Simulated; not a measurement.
## TiO2 monolayer (2H): the cell at rest

Wanted: the relaxed cell of TiO2 monolayer (2H).

Method: DFT PBE, scalar-relativistic, plane waves, PAW.

## Step 1: The structure

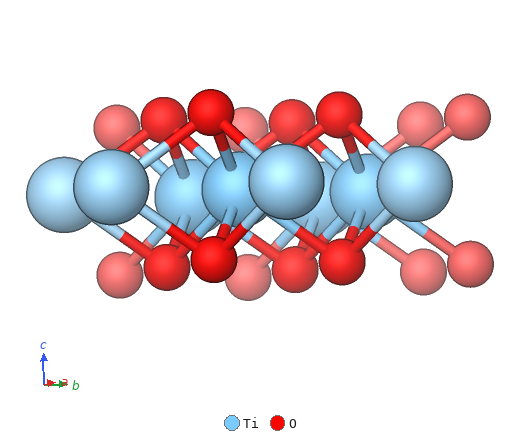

The starting structure, seen slightly off an axis (titanium blue, oxygen red). 2×2×1 cells are drawn. Some periodic images of atoms are drawn too.

The cell holds 3 atoms: 1 Ti and 2 O. Cell: a = 3.020 Å, b = 3.020 Å, c = 20.000 Å, α = 90.0°, β = 90.0°, γ = 120.0°. Vacuum lies along c.

## Step 2: Probe on a coarse mesh

First a cheap look: the gap decides the mesh and the occupations, the pressure tells how far the cell has to move.

The program solves this slab on a cell height of its own, 28.7 Å, in place of the one typed.

Input file input.yaml:

```yaml
crystal:
  lattice:
    - [3.02, 0.0, 0.0]
    - [-1.51, 2.6154, 0.0]
    - [0.0, 0.0, 20.0]
  atoms:
    - { symbol: Ti, position: [0.333333, 0.666667, 0.5] }
    - { symbol: O, position: [0.666667, 0.333333, 0.56125] }
    - { symbol: O, position: [0.666667, 0.333333, 0.43875] }
  periodic: [true, true, false]
kpoints:
  mp_grid: { grid: [9, 9, 1] }
hamiltonian:
  xc: pbe
scf:
  occupations: { method: gaussian, width: 0.1 }
output:
  forces: true
  stress: true
  eigenvalues: true
```

On the command line:

```
dft run input.yaml --threads 8 --pin off --max-ram 14336MiB --backend cpu --events-out ev --progress --plain --runs-dir out
```

Numbers of over 12 decimals in the logs are rounded to 6 here.

The program printed:

```text
[...]
--- Band table (eV; the first three rows and the last of 12) ---
  k-point 0: bands = [... 8 lower, -10.9059, -9.8867, -9.8867, -8.9192, -6.1587, -5.3203, -5.3203, -5.1964]
  k-point 1: bands = [... 8 lower, -10.7947, -10.1426, -10.0362, -8.8265, -6.4761, -5.3538, -5.2751, -5.2009]
  k-point 2: bands = [... 8 lower, -10.6481, -10.5113, -10.3741, -8.8101, -7.0558, -5.4223, -5.2379, -5.0869]
  k-point 11: bands = [... 8 lower, -11.3371, -11.2525, -10.2091, -9.1893, -7.4695, -6.1146, -4.7389, -4.6951]
[key lines of the parts left out:]
SCF converged after 9 iterations
Free energy (F): -3636.406644 eV
Fermi energy:    -8.192589 eV
P = ½ c Tr σ = -10.5430 N/m
```

The job ended after 1.1 s (8 threads of Arm Neoverse V1, shared host; peak memory 0.54 GiB; 5.9 s of CPU time).

This step gave:

```yaml
gap_on_the_k_mesh: 1.164 eV
direct_gap_on_mesh: 1.324 eV
area_per_atom: 2.633 Å²
```

The coarse mesh shows a gap of 1.16 eV.

## Step 3: Rough relaxation

The start is far from rest, so a relaxation with loose tolerances brings it close first.

The program solves this slab on a cell height of its own, 28.7 Å, in place of the one typed.

Changes to input.yaml since step 2:

```diff
@@ -20 +20,6 @@
   eigenvalues: true
+relax:
+  adjacent_minimum: "off"
+  f_tol: 0.05
+  max_steps: 80
+  cell: { stress_2d_tol: 0.02 }
```

The program printed:

```text
[...]
Crystal: 3 atoms, lattice volume = 226.687 Å³
Basis set: ecut = 420 eV, 4367 PW (Γ), exchange–correlation on 48×48×384 points (8 copies of the dense FFT grid, shifted against one another)
Bands: 16, of which v1, the nominal top of the filled ones, is band 12 counted from 1 (11 counted from 0)
Symmetry: 12 space group operations
[...]
F+E_penalty+E_count = -3636.95674960 eV   max|allowed force component| = 5.484e-4 eV/Å   (the final SCF, on the basis selected at the relaxed cell)
  cell:  # Å, volume = 206.4558 Å³
    - [2.882088, 0, 0]
    - [-1.441044, 2.495961, 0]
    - [0, 0, 28.700000]
  atoms:
    - { symbol: Ti, position: [0.333333, 0.666667, 0.348432] }
    - { symbol: O, position: [0.666667, 0.333333, 0.387684] }
    - { symbol: O, position: [0.666667, 0.333333, 0.309180] }
[key lines of the parts left out:]
SCF converged after 7 iterations
Free energy (F): -3636.956750 eV
Fermi energy:    -7.922678 eV
P = ½ c Tr σ = -0.0091 N/m
```

Wall time 8.9 s (8 threads); peak memory 0.6 GiB; 53 s of CPU time.

The steps of the relaxation:

```csv
step,energy less that of the first step (eV),largest force component (eV/Å),volume (Å³)
1,0.0000,2.6506,226.69
2,-0.4074,0.9261,220.67
3,-0.5546,0.0600,204.17
4,-0.5572,0.0423,207.14
5,-0.5575,0.0095,206.84
6*,-0.5500,0.0083,206.84
7,-0.5504,0.0004,206.46
8*,-0.5501,0.0005,206.46
```

Relaxation steps marked * repeat the geometry before them on a plane-wave basis chosen anew for their cell, so energy and pressure can jump there.

The run keeps the 12 symmetry operations that it works with, so distortions that break them were not tested.

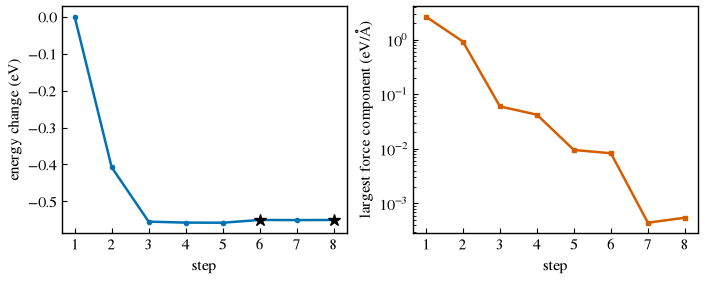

Energy and largest force along the relaxation. Stars mark steps on a basis chosen anew.

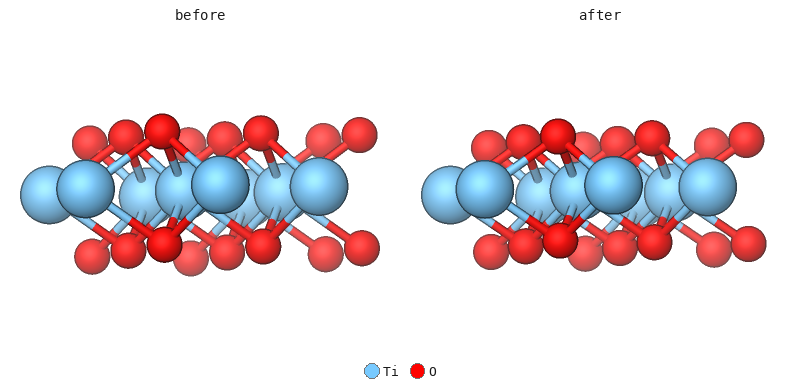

Before and after, at one scale.

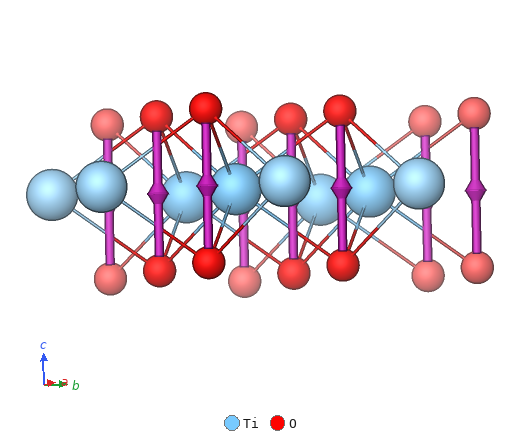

Displacements in the relaxation, exaggerated, measured against the changing cell; the longest in the cell stands for 0.10 Å. 2×2×1 cells are drawn. Some periodic images of atoms are drawn too.

```csv
cell as run,before,after,change
a (Å),3.020,2.882,-4.6 %
b (Å),3.020,2.882,-4.6 %
```

The atoms that moved most (Å, along periodic axes as changes of fractional coordinates times the final cell, across vacuum about the mean position):

```csv
atom,dx,dy,dz,length
O2,0.000,0.000,-0.098,0.098
O3,0.000,0.000,0.098,0.098
```

Final coordinates:

```
Ti O
1.0
     2.88209    0.00000    0.00000
    -1.44104    2.49596    0.00000
     0.00000    0.00000   28.70000
Ti O
1 2
Direct
  0.33333 0.66667 0.34843
  0.66667 0.33333 0.38768
  0.66667 0.33333 0.30918
```

Numbers from this step:

```
gap on the k-mesh  : 1.238 eV
direct gap on mesh : 1.359 eV
area per atom      : 2.398 Å²
```

The relaxation ends with a largest force component of 5.5e-4 eV/Å.

## Step 4: Bringing the structure to rest

Harmonic phonons are second derivatives at a point where the forces vanish, and they are wanted at zero stress, so atoms and cell are relaxed first.

Input file input.yaml:

```yaml
crystal:
  lattice:
    - [2.882087938, 0.0, 0.0]
    - [-1.441043969, 2.4959613702, 0.0]
    - [0.0, 0.0, 28.7]
  atoms:
    - { symbol: Ti, position: [0.3333333333, 0.6666666667, 0.3484320557] }
    - { symbol: O, position: [0.6666666667, 0.3333333333, 0.3876837295] }
    - { symbol: O, position: [0.6666666667, 0.3333333333, 0.309180382] }
  periodic: [true, true, false]
kpoints:
  mp_grid: { grid: [12, 12, 1] }
hamiltonian:
  xc: pbe
scf:
  occupations: { method: gaussian, width: 0.02 }
output:
  forces: true
  stress: true
  eigenvalues: true
  write_density: true
  write_potential: true
  elf: true
  volumetric_format: npy
relax:
  adjacent_minimum: "off"
  f_tol: 0.005
  max_steps: 80
  cell: { stress_2d_tol: 0.02 }
```

The program printed:

```text
[...]
Crystal: 3 atoms, lattice volume = 206.456 Å³
Basis set: ecut = 420 eV, 4055 PW (Γ), exchange–correlation on 40×40×384 points (8 copies of the dense FFT grid, shifted against one another)
Bands: 16, of which v1, the nominal top of the filled ones, is band 12 counted from 1 (11 counted from 0)
[... 1 set-up line as in the run before ...]
[...]
k-points: 19 of 144 (time reversal used)
[...]
SCF iter   1: F=—  HF=-3636.967967 eV  |F-HF|=—  |Δ(HF+E_count)|=         —  Δρ=6.02e-3  dr2=4.44e-2  ethr=1.77e-3  ⟨swp⟩=13.9  Hψ=2735  notcnv=0
[...]
SCF iter   9: F=-3636.956701 eV  HF=-3636.956701 eV  |F-HF|=8.46e-9  |Δ(HF+E_count)|=  4.22e-10  Δρ=3.09e-6  dr2=1.06e-8  ethr=1.41e-10  ⟨swp⟩=10.3  Hψ=2462  notcnv=0
SCF 1 converged in 9 iterations: F = -3636.956701 eV  dr2 = 1.06e-8
[...]
relax step   1: F+E_penalty+E_count = -3636.95670128 eV  Δ(F+E_penalty+E_count) = +0.000e0 eV  max|allowed force component| = 5.077e-4 eV/Å  Δτ_max = 0.0000 Å  P = -0.008 N/m  Ω = 206.456 Å³  fix = [c, alpha, beta]  reactions: c +0.000 N/m  (9 SCF iters, dr2 threshold 1.00e-7 eV, accepted)
[...]
SCF iter   6: F=-3636.956701 eV  HF=-3636.956701 eV  |F-HF|=2.46e-11  |Δ(HF+E_count)|=  3.64e-12  Δρ=4.82e-8  dr2=2.20e-12  ethr=1.00e-12  ⟨swp⟩=9.9  Hψ=2265  notcnv=0
SCF 2 converged in 6 iterations: F = -3636.956701 eV  dr2 = 2.20e-12
relax step   2: F+E_penalty+E_count = -3636.95670129 eV  Δ(F+E_penalty+E_count) = -5.318e-9 eV  max|allowed force component| = 4.939e-4 eV/Å  Δτ_max = 0.0000 Å  P = -0.008 N/m  Ω = 206.456 Å³  fix = [c, alpha, beta]  reactions: c +0.000 N/m  stress off target by 8.27e-3 N/m on what of the cell is left free  SCF on the basis re-selected at this cell (its energy is not comparable with the rows above)  (6 SCF iters)
basis re-selected at this cell: Δ(F+E_penalty+E_count) = -5.318e-9 eV, ΔP = +0.000 N/m vs the last step (what re-selecting the basis moved, of the pressure what is left beyond the Pulay correction that the steps carried, after the strain that the cell walked since its last selection, with what the two solves' SCF thresholds leave and, on support functions, any second-order correction that the steps lacked; it is no m [...]
WARN: The output density's exchange-correlation potential varies sharply where the density is thin. Do not read a vacuum level from v_tot or v_xc, or from such a field of the output density. On a cell that repeats whose density bears no net charge and no dipole along the vacuum's axis use v_es (v_loc + v_h of the components); under efield.dipole_correction with no amplitude use v_es + v_field, which holds any externa [...]
SCF converged after 6 iterations
Free energy (F): -3636.956701 eV
[...]
Internal energy: -3636.956701 eV  (E = F + TS)
E sigma→0 (E₀):  -3636.956701 eV
Fermi energy:    -7.933406 eV
[...]
--- Forces (eV/Å), atoms counted from 1 ---
  atom   1  Ti    -0.00000000     0.00000000     0.00000000
  atom   2  O     -0.00000000     0.00000000    -0.00049389
  atom   3  O     -0.00000000     0.00000000     0.00049389
  max |Σ_I F_I| component: 5.27e-16 eV/Å
--- 2D stress c σ (N/m, compression-positive) ---
       -0.008273       0.000000       0.000000
        0.000000      -0.008273       0.000000
        0.000000       0.000000       0.000000
  P = ½ c Tr σ = -0.0083 N/m
--- Band table (eV; the first three rows and the last of 19) ---
  k-point 0: bands = [... 8 lower, -11.4359, -10.1052, -10.1052, -8.7731, -5.3959, -4.3287, -4.3287, -4.2901]
  k-point 1: bands = [... 8 lower, -11.3505, -10.2771, -10.2103, -8.6852, -5.6234, -4.3866, -4.3227, -4.2090]
  k-point 2: bands = [... 8 lower, -11.1148, -10.6558, -10.4761, -8.5790, -6.1479, -4.4186, -4.4055, -4.0801]
  k-point 18: bands = [... 8 lower, -11.6519, -11.5358, -10.2478, -8.9473, -7.1767, -5.5718, -3.6428, -3.5692]
--- Relaxed structure (1 steps of the walk, 1 accepted, 1 SCFs on fresh bases) ---
[...]
cell:  # Å, volume = 206.4558 Å³
    - [2.882088, 0.0, 0.0]
    - [-1.441044, 2.495961, 0.0]
    - [0.0, 0.0, 28.7]
  atoms:
    - { symbol: Ti, position: [0.333333, 0.666667, 0.348432] }
    - { symbol: O, position: [0.666667, 0.333333, 0.387684] }
    - { symbol: O, position: [0.666667, 0.333333, 0.309180] }
```

The job ended after 3.6 s (8 threads; peak memory 0.57 GiB).

Little changed from the start: no atom moved by 0.005 Å and no cell edge by 0.1 %.

This step gave:

```yaml
gap_on_the_k_mesh: 1.217 eV
direct_gap_on_mesh: 1.398 eV
```

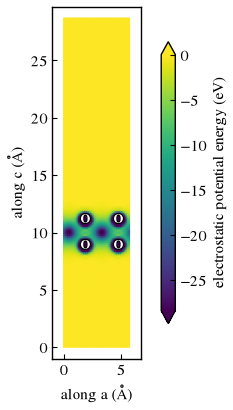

Electrostatic potential energy in the ac plane at fractional y = 0.333, with atoms of O within 0.2 Å of it. With pseudopotentials it is smooth inside the atoms' cores, unlike the true potential.

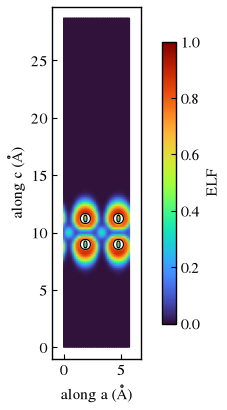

ELF in the ac plane at fractional y = 0.333, with atoms of O within 0.2 Å of it. It is the smooth field of the valence electrons, not physical close to the nuclei.

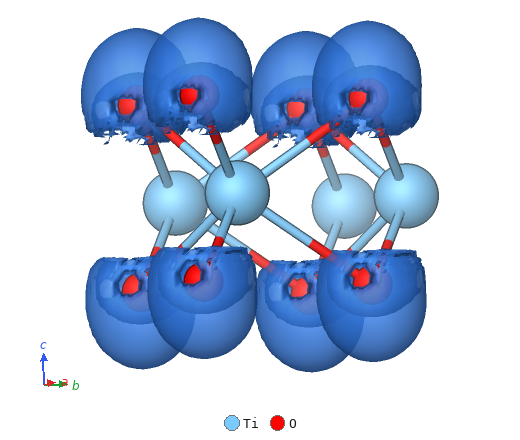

Surface of ELF = 0.81. 2×2×1 cells are drawn.

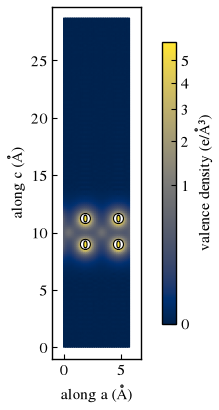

Valence density in the ac plane at fractional y = 0.333, with atoms of O within 0.2 Å of it. It is the smooth field of the valence electrons, not physical close to the nuclei. The colour scale is stretched toward low values.

## Step 5: Tight relaxation

Phonons need a cell at rest on their own settings, so the relaxation is repeated with tight tolerances on forces and stress on the k mesh and occupations of the first response run.

Changes to input.yaml since step 4:

```diff
@@ -15,3 +15,3 @@
 scf:
-  occupations: { method: gaussian, width: 0.02 }
+  occupations: { method: fixed }
 output:
@@ -26,4 +26,4 @@
   adjacent_minimum: "off"
-  f_tol: 0.005
-  max_steps: 80
-  cell: { stress_2d_tol: 0.02 }
+  f_tol: 0.001
+  max_steps: 60
+  cell: { stress_2d_tol: 0.002 }
```

The program printed:

```text
[...]
Crystal: 3 atoms, lattice volume = 206.456 Å³
Basis set: ecut = 420 eV, 4055 PW (Γ), exchange–correlation on 40×40×384 points (8 copies of the dense FFT grid, shifted against one another)
Bands: 16, of which v1, the nominal top of the filled ones, is band 12 counted from 1 (11 counted from 0)
[... 1 set-up line as in the run before ...]
[...]
--- Relaxed structure (2 steps of the walk, 2 accepted, 1 SCFs on fresh bases) ---
[...]
cell:  # Å, volume = 206.4439 Å³
    - [2.882005, 0, 0]
    - [-1.441003, 2.495890, 0]
    - [0, 0, 28.7]
  atoms:
    - { symbol: Ti, position: [0.333333, 0.666667, 0.348432] }
    - { symbol: O, position: [0.666667, 0.333333, 0.387685] }
    - { symbol: O, position: [0.666667, 0.333333, 0.309180] }
[key lines of the parts left out:]
SCF converged after 7 iterations
Free energy (F): -3636.956710 eV
Fermi energy:    -8.542227 eV
P = ½ c Tr σ = -0.0014 N/m
```

Elapsed: 4 s, on 8 threads; peak memory 0.57 GiB.

Little changed from the start: no atom moved by 0.005 Å and no cell edge by 0.1 %.

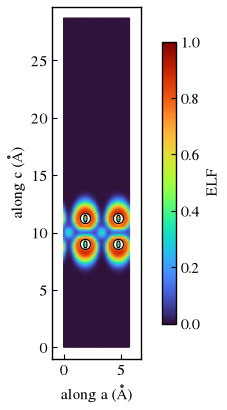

ELF in the ac plane at fractional y = 0.333, with atoms of O within 0.2 Å of it. It is the smooth field of the valence electrons, not physical close to the nuclei.

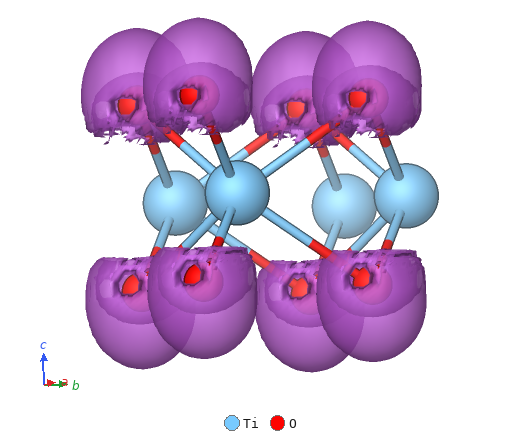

Surface of ELF = 0.81. 2×2×1 cells are drawn.

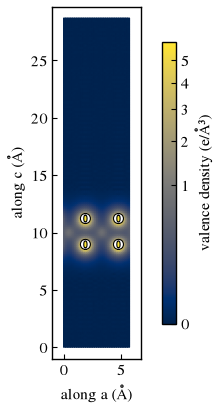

Valence density in the ac plane at fractional y = 0.333, with atoms of O within 0.2 Å of it. It is the smooth field of the valence electrons, not physical close to the nuclei. The colour scale is stretched toward low values.

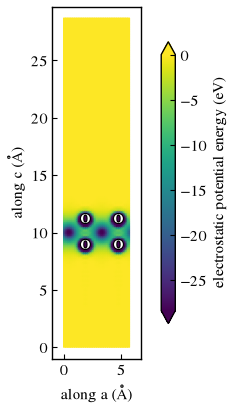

Electrostatic potential energy in the ac plane at fractional y = 0.333, with atoms of O within 0.2 Å of it. With pseudopotentials it is smooth inside the atoms' cores, unlike the true potential.

The largest force component left is 0.87 meV/Å, within the tolerances set.

## Step 6: Results

```
space group after relaxation (within 0.01 Å) : P-6m2
lattice constant a                           : 2.882 Å
lattice constant b                           : 2.882 Å
area per atom                                : 2.40 Å²
gap on the k-mesh                            : 1.22 eV
```

**Reading.** The largest force component left is 0.87 meV/Å, within the tolerances set. The relaxation keeps the symmetry of its start, so it says nothing on stability against lower symmetry. The starting cell was built on a prototype and not taken from a measurement.

[Logs are printed without paths, hosts, clocks, repeated set-up lines and the standing remarks that a program may print on its own settings, such as how far it seeks lower states.]

[Hosts, paths, dates, database ids (printed as entryN), source tags and the programs' standing remarks are cut or masked in the printed files.]
